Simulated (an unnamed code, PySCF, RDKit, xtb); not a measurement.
# CH6N2Na+: from the formula to a structure, part 2 of 2

Task: start from the formula CH6N2Na+ (charge +1), draw up candidate structures, narrow them down in stages, and characterise the one that lies lowest at 298.15 K.

xtb, the unnamed code and PySCF; isolated molecules. Earlier steps stand in the parts before.

## 10. c128a at CCSD(T)/def2-TZVP

input.yaml

```yaml
basis:
  gaussian:
    orbitals: def2-TZVP
crystal:
  periodic: [false, false, false]
  atoms:
    - symbol: C
      position_ang: [0.937915, -2.843874, -1.672470]
    - symbol: "N"
      position_ang: [-0.549667, 2.578143, -1.255874]
    - symbol: "N"
      position_ang: [1.415620, -1.672314, -1.834645]
    - symbol: Na
      position_ang: [0.423869, 0.437744, -1.540258]
    - symbol: H
      position_ang: [-0.961823, 2.738666, -0.331844]
    - symbol: H
      position_ang: [0.102994, 3.358637, -1.375781]
    - symbol: H
      position_ang: [-1.311099, 2.788529, -1.908117]
    - symbol: H
      position_ang: [2.394841, -1.723120, -2.144145]
    - symbol: H
      position_ang: [-0.104580, -2.968504, -1.341354]
    - symbol: H
      position_ang: [1.513335, -3.768060, -1.845948]
total_charge: 1
correlation:
  method: ccsd_t
  frozen_orbitals: {"N": 1, Na: 1, H: 0, C: 1}
```

The run is started by

```
$ dft run input.yaml --threads 2 --pin off --max-ram 4350MiB --events-out events.jsonl --progress --plain --runs-dir runs
```

The log of the run, shortened:

```text
Warning: RAYON_NUM_THREADS=2 ignored (pool sized by the plan → 2); use --threads N
Functional definition: HF
  name "HF"
[...]
1178 factors; integrals over basis functions are off by at most 1.2e-3 eV
[...]
mean field -8491.08750051 eV, -312.0417101780 hartree, gradient 8.6e-6 eV, S^2 0.000000; 0 other end points of the search recorded, 0 dependent functions left out
4 core orbitals not correlated: weight in the atoms' cores, before any rotation towards them, 1.000 or more for the frozen orbitals, at most 0.000 for the correlated occupied ones
reference -8491.08750051 eV, -312.0417101780 hartree; 14, 14 occupied and 143, 143 virtual orbitals, 1178 factors
second order -20.40514283 eV of doubles, -0.00000000 eV of singles
cycle   1  -20.86215017 eV  change   -4.6e-1 eV  update   8.5e-2
[...]
cycle   9  -21.40462296 eV  change    1.2e-5 eV  update   1.1e-5
perturbative correction -0.68598513 eV, -0.0252094886 hartree
Total energy: -8513.17810861 eV, -312.8535250520 hartree
```

It took 31 s on 2 threads of Intel Xeon Platinum 8488C (Sapphire Rapids), shared host; peak memory 1.5 GiB.

## 11. Putting it together

Energies in kcal/mol from c128a; G adds the thermal terms to the CCSD(T)/def2-TZVP energy. The columns left of the relaxed level are at the tight-binding geometries.

```tsv
label	SMILES	spin	GFN2-xTB	HF/STO-3G	r2SCAN-D4/def2-SVP	r2SCAN-D4/def2-SVP, relaxed	HF/def2-TZVP	MP2/def2-TZVP	CCSD(T)/def2-TZVP	G	share at equilibrium	T1
c128a	[CH2][NH][Na][NH3] ‡	singlet	0.0	0.0	0.0	0.0	0.0	0.0	0.0	0.0	100.0 %	0.010
c777a	[CH2]1[NH2][Na][NH2]1 ‡	singlet	-22.3	-29.2	-6.9	-7.0	1.1	-3.8	-1.9	5.4	< 0.1 %	0.008
c777c	NC[NH2+][Na]	singlet	-10.2	-4.7	6.9	6.9	13.9	9.1	11.1	17.2	< 0.1 %	0.009
```

‡ marks the bonded skeleton alone, with all bonds drawn single: no Lewis structure was assigned that passes a check against the bond lengths.

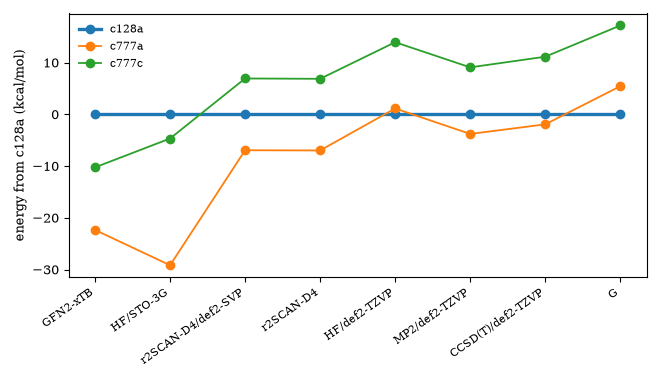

The finalists at each level, measured from c128a.

Lowest found: c128a, `[CH2][NH][Na][NH3]` ‡, a singlet of point group C1. Bond lengths: C1–N3 1.276 Å, N2–Na4 2.369 Å, N3–Na4 2.350 Å, N2–H5 1.024 Å, N2–H6 1.024 Å, N2–H7 1.024 Å, N3–H8 1.028 Å, C1–H9 1.101 Å, C1–H10 1.102 Å. Some angles: C1–N3–Na4 130.6°, N2–Na4–N3 179.2°, C1–N3–H8 110.5°, Na4–N3–H8 118.9°, N3–C1–H9 119.8°, N3–C1–H10 123.7°, Na4–N2–H5 114.5°, Na4–N2–H6 114.4°, Na4–N2–H7 114.5°, H9–C1–H10 116.5°.

```xyz
10

C     0.9379   -2.8439   -1.6725
N    -0.5497    2.5781   -1.2559
N     1.4156   -1.6723   -1.8346
Na    0.4239    0.4377   -1.5403
H    -0.9618    2.7387   -0.3318
H     0.1030    3.3586   -1.3758
H    -1.3111    2.7885   -1.9081
H     2.3948   -1.7231   -2.1441
H    -0.1046   -2.9685   -1.3414
H     1.5133   -3.7681   -1.8459
```

‡ marks the bonded skeleton alone, with all bonds drawn single: no Lewis structure was assigned that passes a check against the bond lengths.

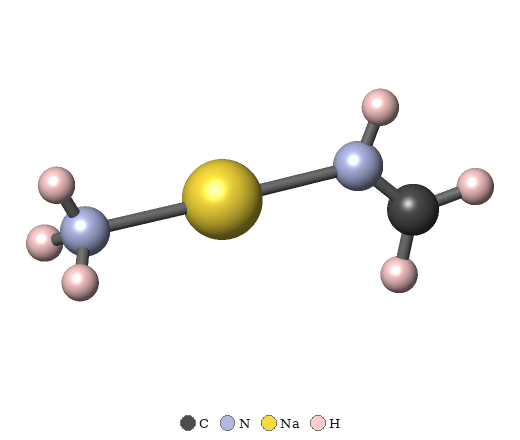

The lowest structure found, seen from a chosen angle (carbon dark grey, nitrogen light blue, sodium yellow, hydrogen pink).

## 12. Density, orbitals and dipole (PBE0/def2-TZVPD)

input.yaml

```yaml
basis:
  gaussian: {orbitals: def2-TZVPD}
crystal:
  periodic: [false, false, false]
  atoms:
    - {symbol: C, position_ang: [0.937915, -2.843874, -1.672470]}
    - {symbol: N, position_ang: [-0.549667, 2.578143, -1.255874]}
    - {symbol: "N", position_ang: [1.415620, -1.672314, -1.834645]}
    - {symbol: Na, position_ang: [0.423869, 0.437744, -1.540258]}
    - {symbol: H, position_ang: [-0.961823, 2.738666, -0.331844]}
    - {symbol: H, position_ang: [0.102994, 3.358637, -1.375781]}
    - {symbol: H, position_ang: [-1.311099, 2.788529, -1.908117]}
    - {symbol: H, position_ang: [2.394841, -1.723120, -2.144145]}
    - {symbol: H, position_ang: [-0.104580, -2.968504, -1.341354]}
    - {symbol: H, position_ang: [1.513335, -3.768060, -1.845948]}
total_charge: 1
hamiltonian: {xc: pbe0}
output: {forces: true, orbitals: {seedname: orbitals}}
```

The run is started by

```
$ dft run input.yaml --threads 2 --pin off --max-ram 4350MiB --events-out events.jsonl --progress --plain --runs-dir runs
```

The log of the run, shortened:

```text
Warning: RAYON_NUM_THREADS=2 ignored (pool sized by the plan → 2); use --threads N
Functional definition: PBE0
  name "PBE0"
[...]
1168 factors; their error is unknown
[...]
mean field -8520.78024104 eV, -313.1328982659 hartree, gradient 1.3e-5 eV, S^2 0.000000; 0 other end points of the search recorded, 0 dependent functions left out
[...]
reference -8520.78028169 eV, -313.1328997598 hartree; 18, 18 occupied and 182, 182 virtual orbitals, 1168 factors
[...]
Atom 5 at     0.102994     3.358637    -1.375781 Å, force    -0.123556    -0.259269     0.019298 eV/Å
Atom 6 at    -1.311099     2.788529    -1.908117 Å, force     0.214577    -0.121243     0.147187 eV/Å
Atom 7 at     2.394841    -1.723120    -2.144145 Å, force    -0.314979     0.019174     0.099641 eV/Å
Atom 8 at    -0.104580    -2.968504    -1.341354 Å, force     0.359829     0.064976    -0.114387 eV/Å
Atom 9 at     1.513335    -3.768060    -1.845948 Å, force    -0.175195     0.342776     0.052200 eV/Å
Dipole moment:    -0.117834     0.369874     0.033937 e Å
```

Wall time 6.3 s (2 threads of Intel Xeon Platinum 8488C (Sapphire Rapids), shared host).

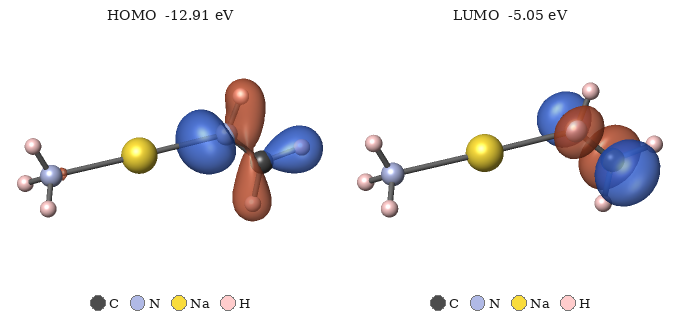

Frontier orbitals of this run, surfaces at ±0.2 Å^-3/2.

## 13. Frequencies after a tight-binding relaxation (GFN2-xTB)

start.xyz

```xyz
10
c128a
C      0.937915    -2.843874    -1.672470
N     -0.549667     2.578143    -1.255874
N      1.415620    -1.672314    -1.834645
Na     0.423869     0.437744    -1.540258
H     -0.961823     2.738666    -0.331844
H      0.102994     3.358637    -1.375781
H     -1.311099     2.788529    -1.908117
H      2.394841    -1.723120    -2.144145
H     -0.104580    -2.968504    -1.341354
H      1.513335    -3.768060    -1.845948
```

The run is started by

```
$ xtb start.xyz --gfn 2 --ohess tight --chrg 1
```

The log of the run, shortened:

```text
[...]
         ::                     SUMMARY                     ::
         :::::::::::::::::::::::::::::::::::::::::::::::::::::
         :: total energy             -10.853721271588 Eh    ::
         :: gradient norm              0.000697871821 Eh/a0 ::
         :: HOMO-LUMO gap              3.824569993249 eV    ::
         ::.................................................::
         :: SCC energy               -11.006446519787 Eh    ::
         :: -> isotropic ES            0.139361207251 Eh    ::
         :: -> anisotropic ES         -0.009147708089 Eh    ::
         :: -> anisotropic XC          0.015773270224 Eh    ::
         :: -> dispersion             -0.002169583543 Eh    ::
         :: repulsion energy           0.152725248199 Eh    ::
         :: add. restraining           0.000000000000 Eh    ::
         :: total charge               1.000000000000 e     ::
         :::::::::::::::::::::::::::::::::::::::::::::::::::::
[...]
          | TOTAL ENERGY              -10.853721271588 Eh   |
          | TOTAL ENTHALPY            -10.768740061549 Eh   |
          | TOTAL FREE ENERGY         -10.811491920168 Eh   |
          | GRADIENT NORM               0.000697873021 Eh/α |
[...]
```

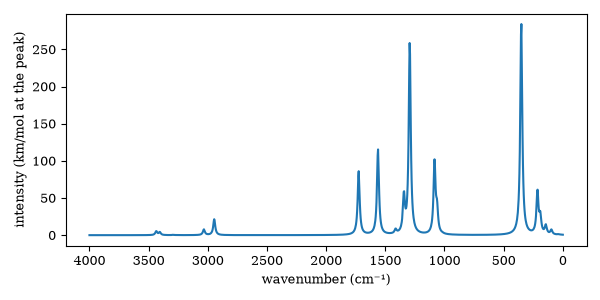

Harmonic infrared spectrum, unscaled, lines broadened by 10 cm⁻¹.

## 14. Electronic excitations (TD-CAM-B3LYP/def2-SVPD)

An in-house driver calls PySCF's response routines at TD-CAM-B3LYP/def2-SVPD; it has no typed input.

The log of the run:

```text
coarse grid: 8560 points
cycle   1  E = -313.0449237176  dE =  1.316e-01  |g| = 3.930e-01  |ddm| = 3.359e+00
cycle   2  E = -313.0328218704  dE =  1.210e-02  |g| = 4.835e-01  |ddm| = 1.113e+00
cycle   3  E = -313.0817512071  dE = -4.893e-02  |g| = 5.376e-02  |ddm| = 3.924e-01
cycle   4  E = -313.0822737407  dE = -5.225e-04  |g| = 2.772e-02  |ddm| = 7.319e-02
cycle   5  E = -313.0824322441  dE = -1.585e-04  |g| = 5.142e-03  |ddm| = 3.697e-02
cycle   6  E = -313.0824388614  dE = -6.617e-06  |g| = 8.098e-04  |ddm| = 8.363e-03
final grid: 76744 points
cycle   7  E = -313.1116999383  dE = -1.781e-05  |g| = 3.772e-03  |ddm| = 2.845e-02
cycle   8  E = -313.1116997790  dE =  1.593e-07  |g| = 4.021e-03  |ddm| = 7.438e-03
cycle   9  E = -313.1117031296  dE = -3.351e-06  |g| = 3.630e-04  |ddm| = 3.271e-03
cycle  10  E = -313.1117031548  dE = -2.526e-08  |g| = 1.844e-04  |ddm| = 4.708e-04
cycle  11  E = -313.1117031622  dE = -7.371e-09  |g| = 5.732e-05  |ddm| = 2.033e-04
cycle  12  E = -313.1117031630  dE = -7.486e-10  |g| = 1.015e-05  |ddm| = 5.736e-05
converged SCF energy = -313.1117031630

Static polarisability (au): isotropic 35.609, principal 28.637 34.966 43.223

Singlet excitations
state   eV       nm        f      main configurations
  1   5.7478    215.7   0.00247   H->L+1 0.97
  2   7.6138    162.8   0.16182   H->L 0.75, H->L+3 0.10
  3   7.8831    157.3   0.04803   H-1->L 0.80
  4   8.7366    141.9   0.13203   H-2->L+1 0.44, H->L+2 0.41
  5   8.8493    140.1   0.03692   H-2->L 0.79, H-2->L+3 0.16
  6   8.9270    138.9   0.15242   H->L+2 0.48, H-2->L+1 0.43
  7   9.0674    136.7   0.00468   H->L+3 0.51, H->L+5 0.23, H->L 0.14
  8   9.1418    135.6   0.00005   H->L+4 0.62, H-1->L+1 0.24

Triplet excitations (Tamm-Dancoff, eV): 4.9734 5.1285 7.2888
```

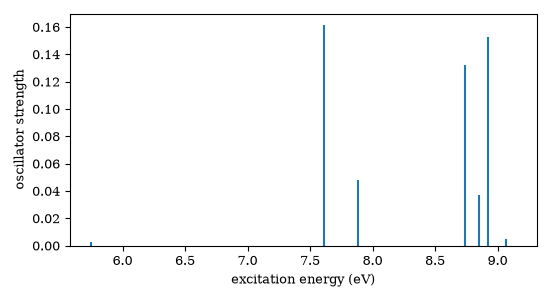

Vertical excitations as sticks.

The roots found:

```tsv
excited state	energy (eV)	strength
1	5.748	0.0025
2	7.614	0.1618
3	7.883	0.0480
4	8.737	0.1320
5	8.849	0.0369
6	8.927	0.1524
7	9.067	0.0047
8	9.142	0.0001
```

## 15. NMR shieldings (GIAO PBE0/pcSseg-1)

An in-house driver calls PySCF's response routines at GIAO PBE0/pcSseg-1; it has no typed input.

The log of the run:

```text
coarse grid: 8560 points
cycle   1  E = -313.0016208980  dE =  1.561e-01  |g| = 4.055e-01  |ddm| = 2.381e+00
cycle   2  E = -312.9589082090  dE =  4.271e-02  |g| = 6.042e-01  |ddm| = 5.529e-01
cycle   3  E = -313.0354953564  dE = -7.659e-02  |g| = 8.769e-02  |ddm| = 3.705e-01
cycle   4  E = -313.0369821893  dE = -1.487e-03  |g| = 3.447e-02  |ddm| = 6.445e-02
cycle   5  E = -313.0372260130  dE = -2.438e-04  |g| = 4.582e-03  |ddm| = 2.031e-02
cycle   6  E = -313.0372298719  dE = -3.859e-06  |g| = 1.513e-03  |ddm| = 3.942e-03
final grid: 76744 points
cycle   7  E = -313.0547893826  dE = -1.791e-05  |g| = 8.216e-03  |ddm| = 1.307e-02
cycle   8  E = -313.0547796708  dE =  9.712e-06  |g| = 1.074e-02  |ddm| = 1.049e-02
cycle   9  E = -313.0548025479  dE = -2.288e-05  |g| = 1.249e-03  |ddm| = 6.130e-03
cycle  10  E = -313.0548028634  dE = -3.155e-07  |g| = 3.837e-04  |ddm| = 8.463e-04
cycle  11  E = -313.0548028932  dE = -2.983e-08  |g| = 7.595e-05  |ddm| = 2.264e-04
cycle  12  E = -313.0548028943  dE = -1.119e-09  |g| = 1.825e-05  |ddm| = 5.458e-05
cycle  13  E = -313.0548028944  dE = -7.299e-11  |g| = 3.683e-06  |ddm| = 1.474e-05
converged SCF energy = -313.0548028944

GIAO shielding tensors (ppm)
atom      isotropic    diamagn.    paramagn.     s11        s22        s33       span
  0 C       -3.629     249.803    -253.431   -117.302    -28.616    135.032    252.334
  1 N      261.026     311.103     -50.077    235.499    273.665    273.913     38.413
  2 N      -57.477     324.378    -381.855   -322.225   -100.642    250.434    572.660
  3 Na     566.179     629.752     -63.573    534.016    535.738    628.784     94.768
  4 H       30.192      29.148       1.044     24.512     24.707     41.357     16.845
  5 H       30.183      26.835       3.348     24.450     24.688     41.411     16.961
  6 H       30.191      26.845       3.347     24.529     24.698     41.347     16.817
  7 H       21.508      26.914      -5.407     16.659     22.686     25.178      8.519
  8 H       23.118      30.174      -7.057     20.478     22.890     25.986      5.508
  9 H       22.869      24.351      -1.482     20.322     22.297     25.987      5.665
```

Isotropic shieldings (absolute, not shifts):

```tsv
atoms	shielding (ppm)
C1	-3.6
N2	261.0
N3	-57.5
Na4	566.2
H5	30.19
H6	30.18
H7	30.19
H8	21.51
H9	23.12
H10	22.87
```

## 16. One electron fewer at the same geometry (PBE0/def2-TZVPD)

input.yaml

```yaml
crystal:
  periodic: [false, false, false]
  atoms:
    - symbol: C
      position_ang: [0.937915, -2.843874, -1.672470]
    - symbol: "N"
      position_ang: [-0.549667, 2.578143, -1.255874]
    - symbol: N
      position_ang: [1.415620, -1.672314, -1.834645]
    - symbol: Na
      position_ang: [0.423869, 0.437744, -1.540258]
    - symbol: H
      position_ang: [-0.961823, 2.738666, -0.331844]
    - symbol: H
      position_ang: [0.102994, 3.358637, -1.375781]
    - symbol: H
      position_ang: [-1.311099, 2.788529, -1.908117]
    - symbol: H
      position_ang: [2.394841, -1.723120, -2.144145]
    - symbol: H
      position_ang: [-0.104580, -2.968504, -1.341354]
    - symbol: H
      position_ang: [1.513335, -3.768060, -1.845948]
basis:
  gaussian:
    orbitals: def2-TZVPD
total_charge: 2
magnetization:
  spin_polarized: true
  initial_magnetization: 1
hamiltonian:
  xc: pbe0
```

The run is started by

```
$ dft run input.yaml --threads 2 --pin off --max-ram 4350MiB --events-out events.jsonl --progress --plain --runs-dir runs
```

The log of the run, shortened:

```text
Warning: RAYON_NUM_THREADS=2 ignored (pool sized by the plan → 2); use --threads N
Functional definition: PBE0
  name "PBE0"
[...]
1168 factors; their error is unknown
[...]
mean field -8505.68842260 eV, -312.5782841677 hartree, gradient 2.2e-5 eV, S^2 0.759225; 2 other end points of the search recorded, 0 dependent functions left out
reference -8505.68846016 eV, -312.5782855481 hartree; 18, 17 occupied and 182, 183 virtual orbitals, 1168 factors
Total energy: -8505.68846016 eV, -312.5782855481 hartree
```

Run time: 13 s. Hardware: 2 threads of Intel Xeon Platinum 8488C (Sapphire Rapids), shared host; peak memory 0.53 GiB.

Difference from the parent: 15.09 eV.

## 17. One electron more at the same geometry (PBE0/def2-TZVPD)

input.yaml, as its differences from that of step 16:

```diff
@@ -1 +1,3 @@
+basis:
+  gaussian: {orbitals: def2-TZVPD}
 crystal:
@@ -5,5 +7,5 @@
       position_ang: [0.937915, -2.843874, -1.672470]
+    - symbol: N
+      position_ang: [-0.549667, 2.578143, -1.255874]
     - symbol: "N"
-      position_ang: [-0.549667, 2.578143, -1.255874]
-    - symbol: N
       position_ang: [1.415620, -1.672314, -1.834645]
@@ -23,10 +25,4 @@
       position_ang: [1.513335, -3.768060, -1.845948]
-basis:
-  gaussian:
-    orbitals: def2-TZVPD
-total_charge: 2
-magnetization:
-  spin_polarized: true
-  initial_magnetization: 1
-hamiltonian:
-  xc: pbe0
+magnetization: {spin_polarized: true, initial_magnetization: 1}
+hamiltonian: {xc: pbe0}
+scf: {lower_state_search: "off"}
```

The run is started by

```
$ dft run input.yaml --threads 2 --pin off --max-ram 4350MiB --events-out events.jsonl --progress --plain --runs-dir runs
```

The log of the run, shortened:

```text
Warning: RAYON_NUM_THREADS=2 ignored (pool sized by the plan → 2); use --threads N
Functional definition: PBE0
  name "PBE0"
[...]
1168 factors; their error is unknown
[...]
mean field -8524.21335446 eV, -313.2590628570 hartree, gradient 3.1e-6 eV, S^2 0.750913; 0 other end points of the search recorded, 0 dependent functions left out
reference -8524.21341182 eV, -313.2590649650 hartree; 19, 18 occupied and 181, 182 virtual orbitals, 1168 factors
Total energy: -8524.21341182 eV, -313.2590649650 hartree
Checks for a lower state left out: stability, starts, cluster_reference, orbital_swaps, neighbouring_geometries, increment
```

Wall time 10 s (2 threads of Intel Xeon Platinum 8488C (Sapphire Rapids), shared host); peak memory 0.5 GiB.

Parent less the species with the added electron: 3.43 eV.

## 18. The triplet at the same geometry (PBE0/def2-TZVPD)

input.yaml

```yaml
crystal:
  periodic: [false, false, false]
  atoms:
    - {symbol: C, position_ang: [0.937915, -2.843874, -1.672470]}
    - {symbol: "N", position_ang: [-0.549667, 2.578143, -1.255874]}
    - {symbol: "N", position_ang: [1.415620, -1.672314, -1.834645]}
    - {symbol: Na, position_ang: [0.423869, 0.437744, -1.540258]}
    - {symbol: H, position_ang: [-0.961823, 2.738666, -0.331844]}
    - {symbol: H, position_ang: [0.102994, 3.358637, -1.375781]}
    - {symbol: H, position_ang: [-1.311099, 2.788529, -1.908117]}
    - {symbol: H, position_ang: [2.394841, -1.723120, -2.144145]}
    - {symbol: H, position_ang: [-0.104580, -2.968504, -1.341354]}
    - {symbol: H, position_ang: [1.513335, -3.768060, -1.845948]}
basis:
  gaussian: {orbitals: def2-TZVPD}
total_charge: 1
magnetization: {spin_polarized: true, initial_magnetization: 2}
hamiltonian: {xc: {name: PBE0}}
```

The run is started by

```
$ dft run input.yaml --threads 2 --pin off --max-ram 4350MiB --events-out events.jsonl --progress --plain --runs-dir runs
```

The log of the run, shortened:

```text
Warning: RAYON_NUM_THREADS=2 ignored (pool sized by the plan → 2); use --threads N
Functional definition: PBE0
  name "PBE0"
[...]
1168 factors; their error is unknown
[...]
mean field -8515.83175273 eV, -312.9510446749 hartree, gradient 2.2e-6 eV, S^2 2.006986; 2 other end points of the search recorded, 0 dependent functions left out
reference -8515.83179850 eV, -312.9510463569 hartree; 19, 17 occupied and 181, 183 virtual orbitals, 1168 factors
Total energy: -8515.83179850 eV, -312.9510463569 hartree
```

It took 19 s on 2 threads of Intel Xeon Platinum 8488C (Sapphire Rapids), shared host; peak memory 0.69 GiB.

It lies 4.95 eV above the singlet.

## 19. Stability of the closed-shell solution (PBE0/def2-SVP)

calc.py

```python
from pyscf import gto, dft

mol = gto.M(
    atom=[
    ('C', (0.937915, -2.843874, -1.672470)),
    ('N', (-0.549667, 2.578143, -1.255874)),
    ('N', (1.415620, -1.672314, -1.834645)),
    ('Na', (0.423869, 0.437744, -1.540258)),
    ('H', (-0.961823, 2.738666, -0.331844)),
    ('H', (0.102994, 3.358637, -1.375781)),
    ('H', (-1.311099, 2.788529, -1.908117)),
    ('H', (2.394841, -1.723120, -2.144145)),
    ('H', (-0.104580, -2.968504, -1.341354)),
    ('H', (1.513335, -3.768060, -1.845948)),
],
    charge=1,
    spin=0,
    verbose=3,
    max_memory=3100,
    basis='def2-svp',
)

ks = dft.RKS(mol)
ks.xc = 'pbe0'
ks = ks.density_fit(auxbasis='def2-universal-jkfit')
ks.grids.level = 3
ks.max_cycle = 100
ks.kernel()
if not ks.converged:
    ks = ks.newton().run(ks.mo_coeff, ks.mo_occ)

e_tot = ks.e_tot
print('E = %.10f Eh' % e_tot)
mo_i, mo_e, stable_i, stable_e = ks.stability(internal=True, external=True, return_status=True)
print('stable: internal', stable_i, 'external', stable_e)
```

The run is started by

```
$ OMP_NUM_THREADS=2 python calc.py
```

The log of the run:

```text
converged SCF energy = -312.906706442562
E = -312.9067064426 Eh
<class 'pyscf.df.df_jk.DFRKS'> wavefunction is stable in the internal stability analysis
<class 'pyscf.df.df_jk.DFRKS'> wavefunction is stable in the real -> complex stability analysis
<class 'pyscf.df.df_jk.DFRKS'> wavefunction is stable in the RHF/RKS -> UHF/UKS stability analysis
stable: internal True external True
```

## 20. Results

The summary covers parts 1 to 2.

| quantity | value |
| --- | --- |
| lowest structure found | [CH2][NH][Na][NH3] ‡, singlet, C1 |
| next finalist | [CH2]1[NH2][Na][NH2]1 ‡, singlet, 5.4 kcal/mol higher in G |
| share at equilibrium, among the finalists | 100.0 % |
| funnel | 55 starts, 30 minima at GFN2-xTB, 12 screening runs, 5 relaxed, 3 ranked |
| harmonic wavenumbers, lowest and highest (r2SCAN-D4/def2-SVP) | 10 and 3561 cm⁻¹ |
| rotational constants, same geometry | 1.365, 0.05286, 0.0513 cm⁻¹ |
| HOMO energy (PBE0/def2-TZVPD) | -12.91 eV |
| LUMO energy (PBE0/def2-TZVPD) | -5.05 eV |
| HOMO–LUMO gap (PBE0/def2-TZVPD) | 7.87 eV |
| lowest excitation (TD-CAM-B3LYP/def2-SVPD) | 5.75 eV (f = 0.002) |
| strongest of the states computed, same level | 7.61 eV (f = 0.162) |
| lowest triplet excitation, same level, Tamm-Dancoff | 4.97 eV |
| vertical ionisation energy | 15.09 eV |
| vertical recombination energy (electron added) | 3.43 eV |
| vertical triplet less singlet | +4.95 eV |

**Reading.** The lowest structure found is `[CH2][NH][Na][NH3]` ‡. The margin of 5.4 kcal/mol over the next finalist is beyond the usual error of the last level; it says nothing of structures that weren't ranked. The thermal terms turn the order: in electronic energy alone `[CH2]1[NH2][Na][NH2]1` ‡ is lowest. HF/def2-TZVP already puts its bonding pattern lowest among the structures in one piece; GFN2-xTB, HF/STO-3G, r2SCAN-D4/def2-SVP, r2SCAN-D4/def2-SVP, relaxed and MP2/def2-TZVP favour the singlet [CH2]1[NH2][Na][NH2]1 ‡. Lowest found is not proven lowest: the search is finite, and each finalist counts with one conformer. Patterns outside the rules of the enumeration were met only by chance. Bonds to the alkali or alkaline-earth atom are largely ionic, and its place along soft bends is ill-defined.

‡ marks the bonded skeleton alone, with all bonds drawn single: no Lewis structure was assigned that passes a check against the bond lengths.
